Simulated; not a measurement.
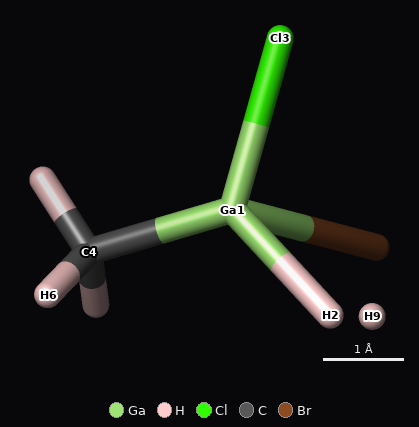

Fig. 1: The input geometry (stick view, seen at a tilt; atoms are numbered from 1 in the order of the input). Sticks mark near contacts. Bond lengths as drawn: Br–Ga 2.72 Å, Cl–Ga 2.24 Å, C–Ga 1.98 Å, C–H 1.11 Å and Ga–H 1.92 Å.

# Geometry relaxation, with input and output: CH5BrClGa

The run: geometry relaxation of CH5BrClGa. Method and program: RKS PBE-D4/def2-SVP.

The input holds or restrains some coordinates. It belongs to a series of runs on one base structure; here: pulled along the bonds that form and break, towards end A. Figures and captions count atoms from 1; the log counts them from 0 in places.

### The input
```yaml
crystal:
  periodic: [false, false, false]
  atoms:
    - { symbol: Ga, position_ang: [0.0, 0.0, 0.0] }
    - { symbol: H, position_ang: [0.0, 0.0, 1.92] }
    - { symbol: Cl, position_ang: [1.9398, 0.0, -1.12] }
    - { symbol: C, position_ang: [-1.7147, 0.0, -0.99] }
    - { symbol: H, position_ang: [-2.2748, -0.9305, -0.7608] }
    - { symbol: H, position_ang: [-2.3188, 0.8797, -0.6846] }
    - { symbol: H, position_ang: [-1.513, 0.0508, -2.0803] }
    - { symbol: Br, position_ang: [0.5721, -2.517, 0.8577] }
    - { symbol: H, position_ang: [0.2141, -0.9419, 2.0083] }
basis:
  gaussian: { orbitals: def2-SVP }
hamiltonian:
  xc: pbe
  dispersion: d4
relax:
  f_tol: 0.15
  max_steps: 25
  restrain:
    - { distance: [0, 7], at: 3.62, k: 30.0 }
    - { distance: [8, 1], at: 1.86, k: 30.0 }
    - { distance: [0, 1], at: 1.57, k: 30.0 }
    - { distance: [8, 7], at: 1.55, k: 30.0 }
output:
  orbitals: {}
```

Run as:
```bash
dft run input.yaml --threads 4 --pin off --max-ram 5120MiB --backend cpu --events-out ev --progress --plain --runs-dir out
```

### The program's output
```
The last accepted step is kept in [file] (removed where the run ends without a failure and the disk answers)
Engine: dft, aarch64-unknown-linux-gnu
Functional definition: PBE
  parameter kappa = 0.804
  parameter beta = 0.06672455060314922
  exchange = pbe_x(kappa = kappa, mu = beta*pi^2/3)
  correlation = pbe_c(beta = beta)
1343 factors; their error is unknown
mean field evaluation 1: about -136012.3661 eV, gradient 6.3e1 eV
mean field evaluation 2: about -135990.0030 eV, gradient 1.0e2 eV
mean field evaluation 4: about -136021.0987 eV, gradient 7.5e0 eV
mean field evaluation 8: about -136021.2747 eV, gradient 2.6e-1 eV
mean field evaluation 16: about -136021.1788 eV, gradient 6.8e-4 eV
mean field -136021.17881272 eV, -4998.6861229009 hartree, gradient 3.2e-5 eV, S^2 0.000000; 0 other end points of the search recorded, 0 dependent functions left out
the calculation of the forces begins
reference -136021.17885148 eV, -4998.6861243253 hartree; 47, 47 occupied and 74, 74 virtual orbitals, 1343 factors
relax step   1: F+E_penalty+E_count = -136021.41806367 eV  Δ(F+E_penalty+E_count) = +0.000e0 eV  max|allowed force component| = 1.911e0 eV/Å  E_restraint = 28.68564414 eV  max|allowed force component, restraints' pulls added| = 3.581e1 eV/Å  Δτ_max = 0.0000 Å  (28 SCF iters, accepted)
  distance Ga 0 - Br 7 = 2.7200 Å
  distance H 8 - H 1 = 0.9700 Å
  distance Ga 0 - H 1 = 1.9200 Å
  distance H 8 - Br 7 = 1.9832 Å
these checks for a lower state are left out or cut short: starts, cluster_reference, orbital_swaps, neighbouring_geometries, increment
1343 factors; their error is unknown
mean field -136020.95484537 eV, -4998.6778922526 hartree, gradient 1.2e-5 eV, S^2 0.000000; 0 other end points of the search recorded, 0 dependent functions left out
the calculation of the forces begins
reference -136020.95488418 eV, -4998.6778936791 hartree; 47, 47 occupied and 74, 74 virtual orbitals, 1343 factors
relax step   2: F+E_penalty+E_count = -136021.18000508 eV  Δ(F+E_penalty+E_count) = +2.381e-1 eV  max|allowed force component| = 1.484e0 eV/Å  E_restraint = 12.93208965 eV  max|allowed force component, restraints' pulls added| = 2.391e1 eV/Å  Δτ_max = 0.1963 Å  (34 SCF iters, accepted)
  distance Ga 0 - Br 7 = 2.9847 Å
  distance H 8 - H 1 = 1.2974 Å
  distance Ga 0 - H 1 = 1.8254 Å
  distance H 8 - Br 7 = 1.8273 Å
these checks for a lower state are left out or cut short: starts, cluster_reference, orbital_swaps, neighbouring_geometries, increment
1343 factors; their error is unknown
mean field evaluation 32: about -136021.1594 eV, gradient 3.3e-5 eV
mean field -136021.15942734 eV, -4998.6854105014 hartree, gradient 1.8e-5 eV, S^2 0.000000; 0 other end points of the search recorded, 0 dependent functions left out
the calculation of the forces begins
reference -136021.15946618 eV, -4998.6854119289 hartree; 47, 47 occupied and 74, 74 virtual orbitals, 1343 factors
relax step   3: F+E_penalty+E_count = -136021.37619897 eV  Δ(F+E_penalty+E_count) = -1.962e-1 eV  max|allowed force component| = 1.865e0 eV/Å  E_restraint = 3.75615977 eV  max|allowed force component, restraints' pulls added| = 1.189e1 eV/Å  Δτ_max = 0.1933 Å  (33 SCF iters, accepted)
  distance Ga 0 - Br 7 = 3.2274 Å
  distance H 8 - H 1 = 1.6098 Å
  distance Ga 0 - H 1 = 1.7126 Å
  distance H 8 - Br 7 = 1.6654 Å
these checks for a lower state are left out or cut short: starts, cluster_reference, orbital_swaps, neighbouring_geometries, increment
1343 factors; their error is unknown
mean field -136021.44754540 eV, -4998.6959986450 hartree, gradient 1.3e-5 eV, S^2 0.000000; 0 other end points of the search recorded, 0 dependent functions left out
the calculation of the forces begins
reference -136021.44758446 eV, -4998.6960000805 hartree; 47, 47 occupied and 74, 74 virtual orbitals, 1343 factors
relax step   4: F+E_penalty+E_count = -136021.65645767 eV  Δ(F+E_penalty+E_count) = -2.803e-1 eV  max|allowed force component| = 1.643e0 eV/Å  E_restraint = 0.16636702 eV  max|allowed force component, restraints' pulls added| = 2.069e0 eV/Å  Δτ_max = 0.1946 Å  (32 SCF iters, accepted)
  distance Ga 0 - Br 7 = 3.5185 Å
  distance H 8 - H 1 = 1.8657 Å
  distance Ga 0 - H 1 = 1.5883 Å
  distance H 8 - Br 7 = 1.5295 Å
these checks for a lower state are left out or cut short: starts, cluster_reference, orbital_swaps, neighbouring_geometries, increment
1343 factors; their error is unknown
mean field -136021.68881105 eV, -4998.7048649939 hartree, gradient 9.3e-6 eV, S^2 0.000000; 0 other end points of the search recorded, 0 dependent functions left out
the calculation of the forces begins
reference -136021.68885053 eV, -4998.7048664450 hartree; 47, 47 occupied and 74, 74 virtual orbitals, 1343 factors
relax step   5: F+E_penalty+E_count = -136021.89085053 eV  Δ(F+E_penalty+E_count) = -2.344e-1 eV  max|allowed force component| = 1.259e0 eV/Å  E_restraint = 0.02351803 eV  max|allowed force component, restraints' pulls added| = 3.744e-1 eV/Å  Δτ_max = 0.1914 Å  (28 SCF iters, accepted)
  distance Ga 0 - Br 7 = 3.6104 Å
  distance H 8 - H 1 = 1.8801 Å
  distance Ga 0 - H 1 = 1.5869 Å
  distance H 8 - Br 7 = 1.5220 Å
these checks for a lower state are left out or cut short: starts, cluster_reference, orbital_swaps, neighbouring_geometries, increment
1343 factors; their error is unknown
mean field -136021.75665041 eV, -4998.7073580446 hartree, gradient 1.4e-5 eV, S^2 0.000000; 0 other end points of the search recorded, 0 dependent functions left out
the calculation of the forces begins
reference -136021.75669038 eV, -4998.7073595135 hartree; 47, 47 occupied and 74, 74 virtual orbitals, 1343 factors
relax step   6: F+E_penalty+E_count = -136021.95385086 eV  Δ(F+E_penalty+E_count) = -6.300e-2 eV  max|allowed force component| = 1.261e0 eV/Å  E_restraint = 0.01701579 eV  max|allowed force component, restraints' pulls added| = 1.968e-1 eV/Å  Δτ_max = 0.2000 Å  (32 SCF iters, accepted)
  distance Ga 0 - Br 7 = 3.6145 Å
  distance H 8 - H 1 = 1.8606 Å
  distance Ga 0 - H 1 = 1.5752 Å
  distance H 8 - Br 7 = 1.5172 Å
these checks for a lower state are left out or cut short: starts, cluster_reference, orbital_swaps, neighbouring_geometries, increment
1343 factors; their error is unknown
mean field evaluation 64: about -136021.7740 eV, gradient 2.3e-5 eV
mean field -136021.77399312 eV, -4998.7079953773 hartree, gradient 2.3e-5 eV, S^2 0.000000; 0 other end points of the search recorded, 0 dependent functions left out
the calculation of the forces begins
reference -136021.77403319 eV, -4998.7079968498 hartree; 47, 47 occupied and 74, 74 virtual orbitals, 1343 factors
relax step   7: F+E_penalty+E_count = -136021.96962851 eV  Δ(F+E_penalty+E_count) = -1.578e-2 eV  max|allowed force component| = 1.237e0 eV/Å  E_restraint = 0.01895401 eV  max|allowed force component, restraints' pulls added| = 1.308e-1 eV/Å  Δτ_max = 0.2000 Å  (28 SCF iters, accepted)
```

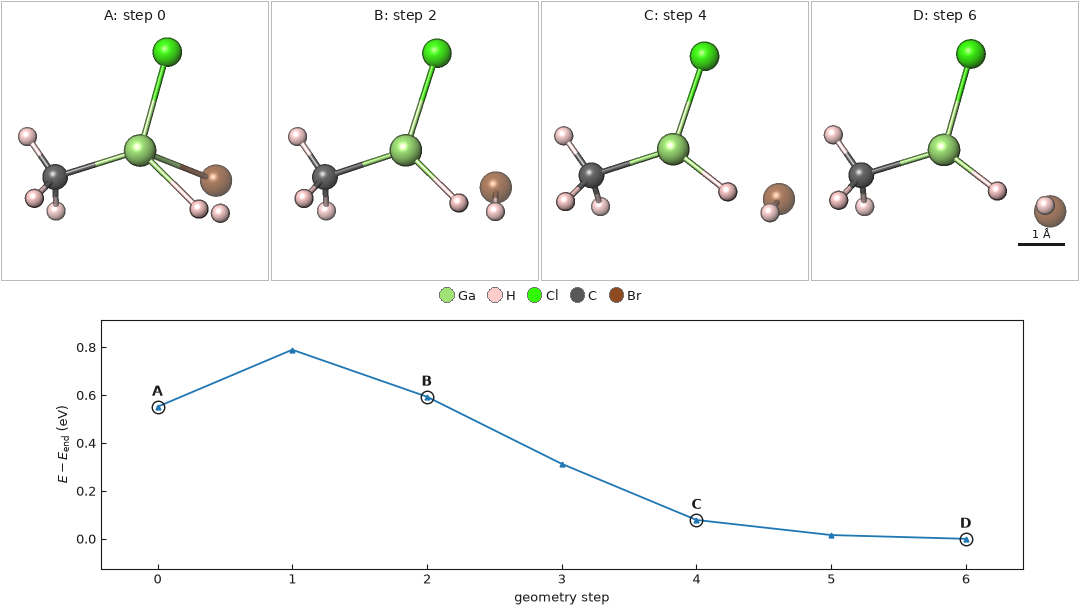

Fig. 2: Frames of the restrained relaxation (ball-and-stick view, seen on its broad side) above the curves, on which the letters mark them (the first geometry is step 0 here and step 1 in the log).

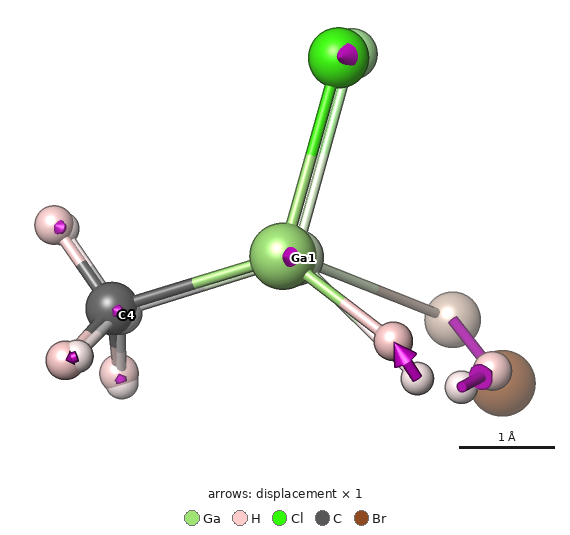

Fig. 3: Start (faint) and end (solid) with the displacements as pink arrows, at true length (ball-and-stick view, seen on its broad side). The two geometries are laid on each other by the best rigid fit. Br8 moves most after the best rigid fit: 0.87 Å. By element the largest moves are Br 0.87 Å, H 0.66 Å, Cl 0.35 Å, Ga 0.23 Å, C 0.11 Å. Distances before and after: Ga1–Br8 2.720 → 3.616 Å, Br8–H9 1.983 → 1.515 Å, Ga1–H2 1.920 → 1.575 Å, Ga1–Cl3 2.240 → 2.175 Å. New bonds form: Br8–H9 (1.98 → 1.52 Å). Bonds break: Ga1–Br8 (2.72 → 3.62 Å). Among the angles that change: H2–Ga1–C4 120.0° → 128.3°, H2–Ga1–Cl3 120.0° → 111.8°. Over 6 geometry steps the energy falls by 0.552 eV. The largest force component goes from 1.9 to 1.2 eV/Å. (Atoms are counted from 1 in the order of the input.)

```
  distance Ga 0 - Br 7 = 3.6164 Å
  distance H 8 - H 1 = 1.8599 Å
  distance Ga 0 - H 1 = 1.5755 Å
  distance H 8 - Br 7 = 1.5151 Å
1343 factors; their error is unknown
mean field -136021.77399312 eV, -4998.7079953773 hartree, gradient 2.2e-5 eV, S^2 0.000000; 1 other end points of the search recorded, 0 dependent functions left out
the calculation of the forces begins
reference -136021.77403319 eV, -4998.7079968498 hartree; 47, 47 occupied and 74, 74 virtual orbitals, 1343 factors
Total energy: -136021.96966858 eV, -4998.7151863179 hartree
Atom 0 at    -0.073938     0.211511    -0.033514 Å, force     0.023198    -0.170142    -0.094835 eV/Å
Atom 1 at     0.120172     0.247553     1.529553 Å, force     0.039055     0.024063     0.205395 eV/Å
Atom 2 at     1.825314     0.344695    -1.085077 Å, force    -0.019664     0.031561    -0.035333 eV/Å
Atom 3 at    -1.746803     0.084359    -1.046459 Å, force     0.013892    -0.029176    -0.036027 eV/Å
Atom 4 at    -2.228896    -0.893059    -0.836953 Å, force     0.024103     0.028640     0.015007 eV/Å
Atom 5 at    -2.440184     0.886958    -0.727330 Å, force    -0.029263     0.015554     0.001673 eV/Å
Atom 6 at    -1.554583     0.168862    -2.132160 Å, force    -0.002815     0.007322    -0.008799 eV/Å
Atom 7 at     0.454907    -2.989811     1.563525 Å, force     0.060768     1.236964     0.236983 eV/Å
Atom 8 at     0.548710    -1.519966     1.918717 Å, force    -0.109274    -1.144787    -0.284065 eV/Å
Dipole moment:    -0.483084     0.181344     0.084847 e Å
```

### Trajectory as extended XYZ (Å, eV, eV/Å), 7 frames, from step=1 to step=7
```
9
Properties=species:S:1:pos:R:3:forces:R:3 step=1 energy=-136021.41806
Ga    0.0000    0.0000    0.0000    0.9912  -1.9114  -0.4192
H     0.0000    0.0000    1.9200    0.1343  -0.0655   0.0120
Cl    1.9398    0.0000   -1.1200   -0.6122   0.6394   0.5393
C    -1.7147    0.0000   -0.9900   -0.3743   0.4325   0.3019
H    -2.2748   -0.9305   -0.7608    0.1870   0.0655   0.1186
H    -2.3188    0.8797   -0.6846   -0.0574  -0.0985  -0.1080
H    -1.5130    0.0508   -2.0803    0.2263   0.0265   0.1638
Br    0.5721   -2.5170    0.8577   -0.4120   0.4715   0.2511
H     0.2141   -0.9419    2.0083   -0.0827   0.4400  -0.8597
9
Properties=species:S:1:pos:R:3:forces:R:3 step=2 energy=-136021.18001
Ga   -0.0237    0.1436    0.0110    0.9409  -1.4169   0.3382
H    -0.0283    0.1299    1.8362    0.2642  -0.2305  -0.8094
Cl    1.9317    0.0078   -1.1136   -0.8465   0.5225   0.6467
C    -1.7190    0.0051   -0.9887   -0.0710   0.2844  -0.0239
H    -2.2724   -0.9298   -0.7589    0.2198   0.0883   0.1599
H    -2.3215    0.8802   -0.6860   -0.2484   0.0237  -0.1020
H    -1.5109    0.0512   -2.0785    0.0802   0.0278   0.1572
Br    0.5920   -2.6178    0.9619   -0.5412   1.4600   1.1178
H     0.2568   -1.1290    1.9670    0.2019  -0.7593  -1.4844
9
Properties=species:S:1:pos:R:3:forces:R:3 step=3 energy=-136021.37620
Ga   -0.0465    0.2852    0.0279    0.8642  -1.4821   0.2245
H    -0.0491    0.2450    1.7400    0.2434   0.2211  -0.8686
Cl    1.9170    0.0139   -1.1031   -0.9902   0.5406   0.6906
C    -1.7180    0.0091   -0.9898    0.1221   0.4041  -0.0985
H    -2.2682   -0.9282   -0.7564    0.2957   0.1103   0.2154
H    -2.3259    0.8801   -0.6881   -0.4002   0.0406  -0.1734
H    -1.5111    0.0515   -2.0779   -0.0040   0.0411   0.0799
Br    0.6076   -2.7006    1.0637   -0.5537   1.8654   1.3253
H     0.2989   -1.3148    1.9341    0.4226  -1.7412  -1.3952
9
Properties=species:S:1:pos:R:3:forces:R:3 step=4 energy=-136021.65646
Ga   -0.0664    0.4155    0.0180    0.6037  -1.6431  -0.4995
H    -0.0272    0.3112    1.6024    0.2081   0.4139   0.1060
Cl    1.8703    0.0557   -1.0722   -0.7220   0.5140   0.4779
C    -1.7157    0.0375   -0.9993    0.0485   0.4939  -0.0035
H    -2.2346   -0.9142   -0.7402    0.3606   0.1630   0.2061
H    -2.3634    0.8856   -0.7079   -0.4057  -0.0062  -0.2462
H    -1.5182    0.0609   -2.0855   -0.0454   0.0622  -0.0529
Br    0.6247   -2.8195    1.2167   -0.3598   1.2633   0.7248
H     0.3352   -1.4915    1.9182    0.3120  -1.2609  -0.7128
9
Properties=species:S:1:pos:R:3:forces:R:3 step=5 energy=-136021.89085
Ga   -0.0687    0.3383   -0.0115    0.0118  -0.6173  -0.1525
H     0.1095    0.2900    1.5646   -0.0158   0.1948   0.0715
Cl    1.8374    0.1324   -1.0566   -0.1137   0.1978   0.0209
C    -1.7429    0.1119   -1.0350   -0.1680   0.1995   0.2617
H    -2.1355   -0.8946   -0.7455    0.0679   0.2456  -0.0852
H    -2.5086    0.8825   -0.7678    0.2233  -0.2623  -0.0584
H    -1.5578    0.1364   -2.1238    0.0277  -0.0178  -0.0307
Br    0.6262   -2.9200    1.3796   -0.3313   1.2587   0.5118
H     0.3450   -1.5358    1.9463    0.2980  -1.1990  -0.5391
9
Properties=species:S:1:pos:R:3:forces:R:3 step=6 energy=-136021.95385
Ga   -0.0530    0.2271   -0.0132   -0.0036   0.0420  -0.2803
H     0.1283    0.3135    1.5492    0.0444  -0.0735   0.2191
Cl    1.8397    0.3016   -1.0864   -0.0530   0.0164   0.0204
C    -1.7307    0.0985   -1.0243    0.1086  -0.1703   0.0257
H    -2.1500   -0.8935   -0.7617   -0.1164  -0.0469  -0.0464
H    -2.4683    0.8688   -0.7303    0.0315   0.0616   0.0409
H    -1.5528    0.1324   -2.1152    0.0170   0.0359   0.0130
Br    0.5096   -2.9959    1.5232   -0.1578   1.2608   0.1618
H     0.3818   -1.5114    1.8089    0.1292  -1.1260  -0.1541
9
Properties=species:S:1:pos:R:3:forces:R:3 step=7 energy=-136021.96963
Ga   -0.0739    0.2115   -0.0335    0.0232  -0.1701  -0.0948
H     0.1202    0.2476    1.5296    0.0391   0.0241   0.2054
Cl    1.8253    0.3447   -1.0851   -0.0197   0.0316  -0.0353
C    -1.7468    0.0844   -1.0465    0.0139  -0.0292  -0.0360
H    -2.2289   -0.8931   -0.8370    0.0241   0.0286   0.0150
H    -2.4402    0.8870   -0.7273   -0.0293   0.0156   0.0017
H    -1.5546    0.1689   -2.1322   -0.0028   0.0073  -0.0088
Br    0.4549   -2.9898    1.5635    0.0608   1.2370   0.2370
H     0.5487   -1.5200    1.9187   -0.1093  -1.1448  -0.2841
```

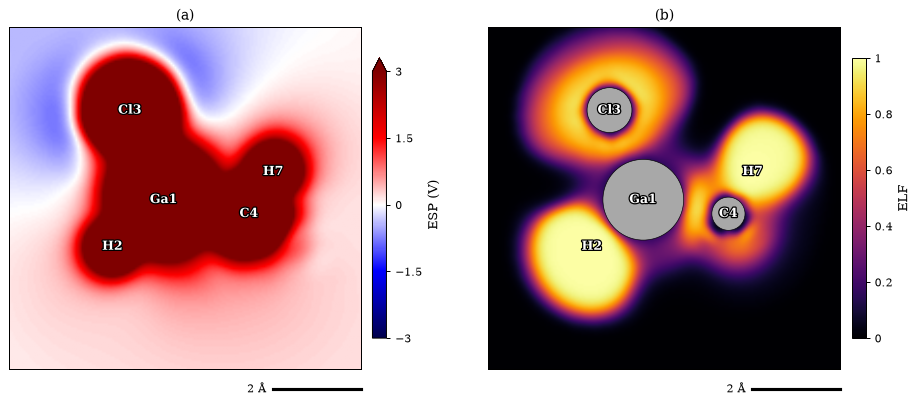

Fig. 4: (a) electrostatic potential; (b) ELF on the plane of atoms H2, Ga1 and C4. Grey discs, where drawn, cover atomic cores. Atoms in the plane: Ga, H, Cl and C. C–Ga (1.96 Å): the ELF peaks at about 0.90 in the valence shell of C, 0.7 Å from its nucleus, and is about 0.55 at the midpoint. Ga–Cl (2.18 Å): the ELF peaks at about 0.85 in the valence shell of Cl, 0.8 Å from its nucleus, and is about 0.55 at the midpoint. Ga–H (1.58 Å): the ELF climbs to about 1 towards the hydrogen.

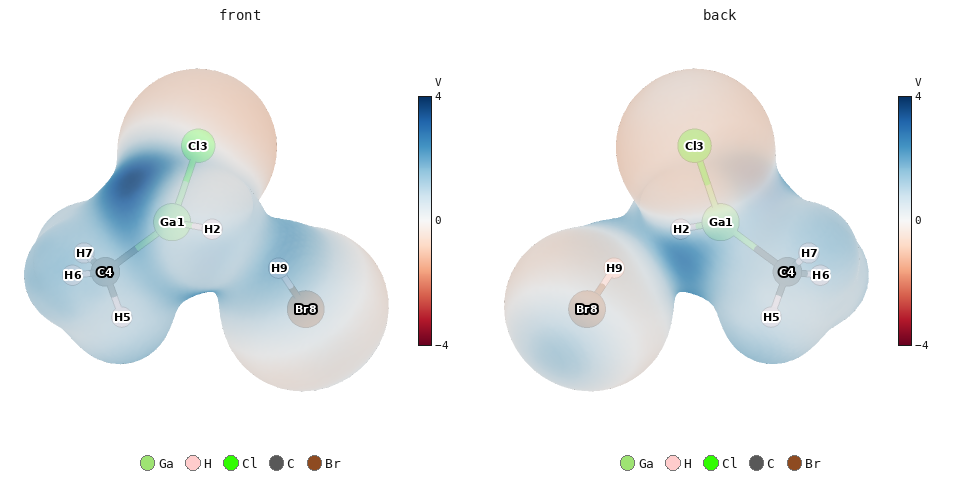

Fig. 5: The electrostatic potential painted on the density surface at 0.004 e/bohr³, seen at a tilt and from behind; red is negative and blue positive.

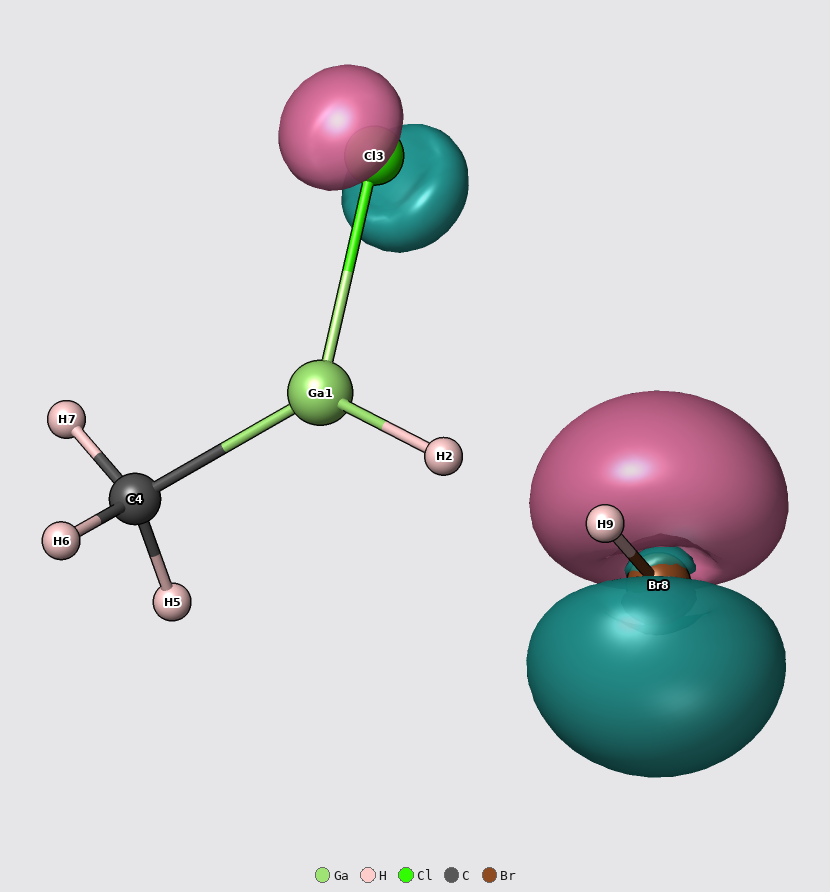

Fig. 6: One frontier orbital at ±0.15 Å⁻³ᐟ² (teal and pink are the two phases), seen at a tilt. The HOMO−1, at −7.20 eV.

### Key numbers

| quantity | value |
| --- | --- |
| outcome | converged under the restraints of the input |
| total energy | −136021.9697 eV |
| mean-field energy | −136021.7740 eV |
| largest force (length of the vector) at the end, held atoms and coordinates included | 1.261 eV/Å |
| hardware | 4 threads of Arm Neoverse N1, 24 GiB of memory available, shared host |
| wall time | 18 s (CPU time 66 s) |
| peak memory | 0.19 GiB |
